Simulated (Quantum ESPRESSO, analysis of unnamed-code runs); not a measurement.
# ΔSCF for V_B in BN (P6_3/mmc) (Quantum ESPRESSO), part 2 of 2

Aim: an excitation within one spin channel of V_B in BN (P6_3/mmc) at charge −1. Model: a cell of 128 host atoms with 1 B taken out.

Quantum ESPRESSO 7.5; Quantum ESPRESSO plane-wave DFT, PBEsol, GBRV 1.5 PBEsol potentials; Delta-SCF excited state of a defect supercell.

So far: Starting point; Relaxation of the ground state.

### Step 3. Relaxation with one electron moved

Level of this step: Quantum ESPRESSO plane-wave DFT, PBEsol, GBRV 1.5 PBEsol potentials; Delta-SCF by typed occupations, relaxation of all atoms (Quantum ESPRESSO).

With occupations typed band by band, the forces are those of the excited state. The program orders bands by energy in each iteration, so the occupations follow the order, not the orbital.

One spin-down electron is taken from band 254 and put into bands 255 to 256, in equal parts; the levels lie 1.77 eV apart.

Contents of pw.in:

```
&CONTROL
  calculation = 'relax'
  prefix = 'pwscf'
  outdir = './tmp'
  pseudo_dir = './pseudo'
  tprnfor = .true.
  disk_io = 'low'
  nstep = 90
  forc_conv_thr = 0.00047
  etot_conv_thr = 0.0001
/
&SYSTEM
  ibrav = 0
  nat = 127
  ntyp = 2
  ecutwfc = 45
  ecutrho = 360
  nbnd = 264
  occupations = 'from_input'
  nspin = 2
  starting_magnetization(1) = 0.1667
  starting_magnetization(2) = 0.1
  tot_charge = -1
  nosym = .true.
/
&ELECTRONS
  conv_thr = 1d-07
  electron_maxstep = 140
  mixing_beta = 0.25
  startingpot = 'file'
  startingwfc = 'file'
/
&IONS
  ion_dynamics = 'bfgs'
/
ATOMIC_SPECIES
B     10.8100 b_pbesol_v1.4.uspp.F.UPF
N     14.0070 n_pbesol_v1.2.uspp.F.UPF
CELL_PARAMETERS angstrom
  10.0160000000    0.0000000000    0.0000000000
  -5.0080000000    8.6741120000    0.0000000000
   0.0000000000    0.0000000000   13.3220000000
ATOMIC_POSITIONS crystal
B      0.0831851848    0.1668522789    0.1263120273
B      0.1661880264    0.0833705190    0.3750609904
[... 39 atom lines left out ...]
B      0.4167443048    0.3353582165    0.3749869240
[... 1 atom line left out ...]
N      0.3285369168    0.4081181545    0.3746487260
[... 6 atom lines left out ...]
N      0.3285578510    0.6707855927    0.3750818619
[... 29 atom lines left out ...]
B      0.6640092370    0.5826256655    0.3749608437
[... 1 atom line left out ...]
N      0.5912519676    0.6708240637    0.3750883869
[... 5 atom lines left out ...]
B      0.6640577777    0.8318138024    0.3747973160
[... 37 atom lines left out ...]
N      0.8332999384    0.9163495422    0.8748081688
K_POINTS gamma
OCCUPATIONS
1 1 1 1 1 1 1 1 1 1
1 1 1 1 1 1 1 1 1 1
1 1 1 1 1 1 1 1 1 1
1 1 1 1 1 1 1 1 1 1
1 1 1 1 1 1 1 1 1 1
1 1 1 1 1 1 1 1 1 1
1 1 1 1 1 1 1 1 1 1
1 1 1 1 1 1 1 1 1 1
1 1 1 1 1 1 1 1 1 1
1 1 1 1 1 1 1 1 1 1
1 1 1 1 1 1 1 1 1 1
1 1 1 1 1 1 1 1 1 1
1 1 1 1 1 1 1 1 1 1
1 1 1 1 1 1 1 1 1 1
1 1 1 1 1 1 1 1 1 1
1 1 1 1 1 1 1 1 1 1
1 1 1 1 1 1 1 1 1 1
1 1 1 1 1 1 1 1 1 1
1 1 1 1 1 1 1 1 1 1
1 1 1 1 1 1 1 1 1 1
1 1 1 1 1 1 1 1 1 1
1 1 1 1 1 1 1 1 1 1
1 1 1 1 1 1 1 1 1 1
1 1 1 1 1 1 1 1 1 1
1 1 1 1 1 1 1 1 1 1
1 1 1 1 1 1 0 0 0 0
0 0 0 0

1 1 1 1 1 1 1 1 1 1
1 1 1 1 1 1 1 1 1 1
1 1 1 1 1 1 1 1 1 1
1 1 1 1 1 1 1 1 1 1
1 1 1 1 1 1 1 1 1 1
1 1 1 1 1 1 1 1 1 1
1 1 1 1 1 1 1 1 1 1
1 1 1 1 1 1 1 1 1 1
1 1 1 1 1 1 1 1 1 1
1 1 1 1 1 1 1 1 1 1
1 1 1 1 1 1 1 1 1 1
1 1 1 1 1 1 1 1 1 1
1 1 1 1 1 1 1 1 1 1
1 1 1 1 1 1 1 1 1 1
1 1 1 1 1 1 1 1 1 1
1 1 1 1 1 1 1 1 1 1
1 1 1 1 1 1 1 1 1 1
1 1 1 1 1 1 1 1 1 1
1 1 1 1 1 1 1 1 1 1
1 1 1 1 1 1 1 1 1 1
1 1 1 1 1 1 1 1 1 1
1 1 1 1 1 1 1 1 1 1
1 1 1 1 1 1 1 1 1 1
1 1 1 1 1 1 1 1 1 1
1 1 1 1 1 1 1 1 1 1
1 1 1 0 0.5 0.5 0 0 0 0
0 0 0 0
```

The run is started by

```bash
$ OMP_NUM_THREADS=1 mpirun -n 4 pw.x -in pw.in > pw.out
```

What it wrote:

```text
[shortened: banners, details of potentials and solvers, and blank lines are left out]
[banner, memory and clock lines left out]
     gamma-point specific algorithms are used
     one sub-group per band group will be used
     bravais-lattice index     =            0
     lattice parameter (alat)  =      18.9275  a.u.
     unit-cell volume          =    7810.6175 (a.u.)^3
     number of atoms/cell      =          127
     number of atomic types    =            2
     number of electrons       =       510.00
     number of Kohn-Sham states=          264
     kinetic-energy cutoff     =      45.0000  Ry
     charge density cutoff     =     360.0000  Ry
     scf convergence threshold =      1.0E-07
     mixing beta               =       0.2500
     number of iterations used =            8  plain     mixing
     energy convergence thresh.=      1.0E-04
     force convergence thresh. =      4.7E-04
     Exchange-correlation= SLA  PW   PSX  PSC
                           (   1   4  10   8   0   0   0)
     nstep                     =           90
     crystal axes: (cart. coord. in units of alat)
               a(1) = (   1.000000   0.000000   0.000000 )
               a(2) = (  -0.500000   0.866026   0.000000 )
               a(3) = (   0.000000   0.000000   1.330072 )
     PseudoPot. # 1 for B  read from file:
     b_pbesol_v1.4.uspp.F.UPF
     Pseudo is Ultrasoft + core correction, Zval =  3.0
     PseudoPot. # 2 for N  read from file:
     n_pbesol_v1.2.uspp.F.UPF
     Pseudo is Ultrasoft + core correction, Zval =  5.0
     atomic species   valence    mass     pseudopotential
     B                 3.00    10.81000     B ( 1.00)
     N                 5.00    14.00700     N ( 1.00)
     Starting magnetic structure
     atomic species   magnetization
     B               0.167
     N               0.100
     No symmetry found
     site n.     atom                  positions (alat units)
         1        B      tau(   1) = (  -0.0002410   0.1444983   0.1680041  )
[...]
number of k points=     1
                       cart. coord. in units 2pi/alat
        k(    1) = (   0.0000000   0.0000000   0.0000000), wk =   1.0000000
     Dense  grid:   450410 G-vectors     FFT dimensions: ( 120, 120, 160)
     Smooth grid:   159309 G-vectors     FFT dimensions: (  81,  81, 108)
     Occupations read from input
      Spin-up
        1.0000   1.0000   1.0000   1.0000   1.0000   1.0000   1.0000   1.0000
[...]
Spin-down
        1.0000   1.0000   1.0000   1.0000   1.0000   1.0000   1.0000   1.0000
[...]
Generating pointlists ...
     new r_m :   0.0576 (alat units)  1.0900 (a.u.) for type    1
     new r_m :   0.0576 (alat units)  1.0900 (a.u.) for type    2
     The initial density is read from file :
     ./tmp/pwscf.save/charge-density
     Self-consistent Calculation
     iteration #  1     ecut=    45.00 Ry     beta= 0.25
     total energy              =   -1697.50492184 Ry
     estimated scf accuracy    <       0.07524850 Ry
     total magnetization       =     2.00 Bohr mag/cell
[...]
iteration # 10     ecut=    45.00 Ry     beta= 0.25
[...]
k = 0.0000 0.0000 0.0000 ( 19902 PWs)   bands (ev):
   -13.5253 -13.2147 -13.1924 -12.4881 -12.3634 -12.3602 -12.3600 -12.3530
[...]
k = 0.0000 0.0000 0.0000 ( 19902 PWs)   bands (ev):
   -13.5252 -13.2140 -13.1907 -12.4403 -12.3633 -12.3601 -12.3599 -12.3529
[...]
highest occupied, lowest unoccupied level (ev):     6.3733    5.4846
!    total energy              =   -1697.52366017 Ry
     estimated scf accuracy    <          6.8E-10 Ry
[...]
total magnetization       =     2.00 Bohr mag/cell
     absolute magnetization    =     2.27 Bohr mag/cell
     convergence has been achieved in  10 iterations
     Forces acting on atoms (cartesian axes, Ry/au):
     atom    1 type  1   force =     0.00002265    0.00003976    0.00012910
[...]
Total force =     0.002021     Total SCF correction =     0.000084
[...]
bfgs converged in  18 scf cycles and  17 bfgs steps
[...]
End of BFGS Geometry Optimization
     Final energy             =   -1697.5236601680 Ry
[...]
ATOMIC_POSITIONS (crystal)
B                0.0831677503        0.1668107785        0.1264929811
```

Step by step:

| step | energy less that of the first step (eV) |
| --- | --- |
| 0 | 0.0000 |
| 1 | -0.0489 |
| 2 | -0.0667 |
| 3 | -0.0700 |
| 4 | -0.0709 |
| 5 | -0.0712 |
| 6 | -0.0714 |
| 7 | -0.0717 |
| 8 | -0.0719 |
| 9 | -0.0721 |
| 10 | -0.0723 |
| 11 | -0.0725 |
| 12 | -0.0726 |
| 13 | -0.0727 |
| 14 | -0.0728 |
| 15 | -0.0730 |
| 16 | -0.0732 |
| 17 | -0.0734 |

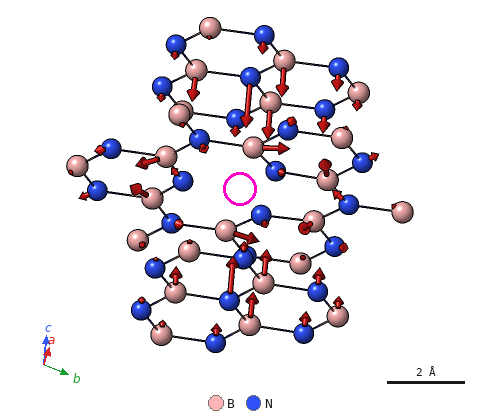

Displacements in the relaxation near the centre, exaggerated; the longest in the cell stands for 0.04 Å. A ring marks the centre wherever it is empty.

The atoms that moved most (Å):

| atom | dx | dy | dz | length |
| --- | --- | --- | --- | --- |
| N54 | 0.000 | 0.000 | -0.037 | 0.037 |
| N50 | 0.000 | 0.000 | 0.032 | 0.032 |
| B84 | 0.001 | 0.000 | -0.024 | 0.024 |
| B52 | 0.000 | 0.000 | -0.024 | 0.024 |
| B49 | -0.001 | 0.000 | 0.022 | 0.022 |
| B80 | 0.001 | 0.000 | 0.022 | 0.022 |
| B89 | 0.021 | -0.005 | 0.003 | 0.021 |
| B81 | 0.006 | 0.020 | -0.001 | 0.021 |

First to last step the energy falls by 0.073 eV; the largest move, 0.037 Å, is that of N54.

### Step 4. Single points along the line

The straight line between the two minima reduces the change of structure to one coordinate; points past both ends test how harmonic the wells are.

R(λ) = R₀ + λ (R₁ − R₀), centre of mass held: λ = 0 is the minimum of the ground state, λ = 1 that of the excited state. One of the runs, excited state at λ = 0:

Changes to pw.in since step 3:

```diff
@@ -1,3 +1,3 @@
 &CONTROL
-  calculation = 'relax'
+  calculation = 'scf'
   prefix = 'pwscf'
@@ -7,5 +7,2 @@
   disk_io = 'low'
-  nstep = 90
-  forc_conv_thr = 0.00047
-  etot_conv_thr = 0.0001
 /
@@ -31,5 +28,2 @@
   startingwfc = 'file'
-/
-&IONS
-  ion_dynamics = 'bfgs'
 /
```

What it wrote:

```text
[shortened: banners, details of potentials and solvers, and blank lines are left out]
[banner, memory and clock lines left out]
     gamma-point specific algorithms are used
     one sub-group per band group will be used
     bravais-lattice index     =            0
     lattice parameter (alat)  =      18.9275  a.u.
     unit-cell volume          =    7810.6175 (a.u.)^3
     number of atoms/cell      =          127
     number of atomic types    =            2
     number of electrons       =       510.00
     number of Kohn-Sham states=          264
     kinetic-energy cutoff     =      45.0000  Ry
     charge density cutoff     =     360.0000  Ry
     scf convergence threshold =      1.0E-07
     mixing beta               =       0.2500
     number of iterations used =            8  plain     mixing
     Exchange-correlation= SLA  PW   PSX  PSC
                           (   1   4  10   8   0   0   0)
     crystal axes: (cart. coord. in units of alat)
[...]
total energy              =   -1697.09494920 Ry
     estimated scf accuracy    <       2.17209545 Ry
     total magnetization       =     2.00 Bohr mag/cell
[...]
iteration # 14     ecut=    45.00 Ry     beta= 0.25
[...]
k = 0.0000 0.0000 0.0000 ( 19902 PWs)   bands (ev):
   -13.5283 -13.2173 -13.1935 -12.4967 -12.3650 -12.3622 -12.3619 -12.3562
[...]
k = 0.0000 0.0000 0.0000 ( 19902 PWs)   bands (ev):
   -13.5281 -13.2167 -13.1919 -12.4491 -12.3647 -12.3620 -12.3618 -12.3560
[...]
highest occupied, lowest unoccupied level (ev):     6.4979    5.4834
!    total energy              =   -1697.51826458 Ry
     estimated scf accuracy    <       0.00000004 Ry
[...]
total magnetization       =     2.00 Bohr mag/cell
     absolute magnetization    =     2.27 Bohr mag/cell
     convergence has been achieved in  14 iterations
     Forces acting on atoms (cartesian axes, Ry/au):
     atom    1 type  1   force =     0.00052016   -0.00052902    0.00063588
[...]
Total force =     0.108373     Total SCF correction =     0.000253
```

Energies over each state's relaxed minimum (eV):

| λ | Q (amu½ Å) | excited state | ground state |
| --- | --- | --- | --- |
| -0.4 | -0.151 | 0.1449 | 0.0131 |
| 0 | 0.000 | 0.0734 | 0.0000 |
| 0.5 | 0.189 | 0.0180 | 0.0188 |
| 1 | 0.378 | 0.0000 | 0.0763 |
| 1.4 | 0.529 | 0.0122 | 0.1499 |

### Step 5. Configuration-coordinate diagram

Each curve is fitted by a parabola E = ½ Ω² Q² through its minimum; S = relaxation energy / ħΩ.

ΔQ = 0.378 amu½ Å, ΔR = 0.108 Å, modal mass 12.2 amu.

| state | ħΩ (meV) | relaxation energy (eV) | S | largest miss (meV) |
| --- | --- | --- | --- | --- |
| excited state | 65.7 | 0.073 | 1.12 | 0.4 |
| ground state | 66.9 | 0.076 | 1.14 | 0.9 |

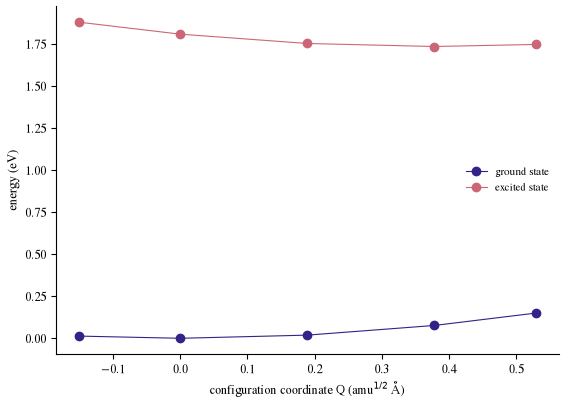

The computed points of both states, on one scale.

### Step 6. Summary of results

```json
{"relaxed excitation energy (PBEsol)": "1.74 eV", "vertical energy up": "1.81 eV", "vertical energy down": "1.66 eV", "ΔQ": "0.38 amu½ Å", "Huang–Rhys factor on the line (ground state)": "1.1"}
```

In words: The relaxed excitation costs 1.74 eV, with vertical energies of 1.81 eV up and 1.66 eV down. From the minimum of the ground state to that of the excited state the largest moves are 0.03 to 0.04 Å, by 2 N atoms, 3.3 Å from the defect's centre. The vertical energy up is 0.04 eV above the difference of the two Kohn–Sham levels. Both levels gather near the centre or stand apart from the bands in the table of levels, so this is read as a transition between defect levels. The occupation is shared over close levels; a relaxation onto one of them, such as a Jahn–Teller distortion, wasn't tried, so ΔQ and S leave it out. No dipole was computed. Other multiplets of this configuration, such as singlets, are out of reach. Limits: one start from small random displacements, which can miss a deeper distorted minimum; one cell of 127 atoms at the zone centre, images 10.0 Å apart; that one point can miss the host's band edges, so a level near an edge may be bound by the sampling alone; PBEsol makes the gap too small and tends to spread out bound carriers.

[Logs are printed without paths, hosts, clocks, repeated set-up lines and the standing remarks that a program may print on its own settings, such as how far it seeks lower states.]

[Hosts, paths, dates, database ids (printed as entryN), source tags and the programs' standing remarks are cut or masked in the printed files.]
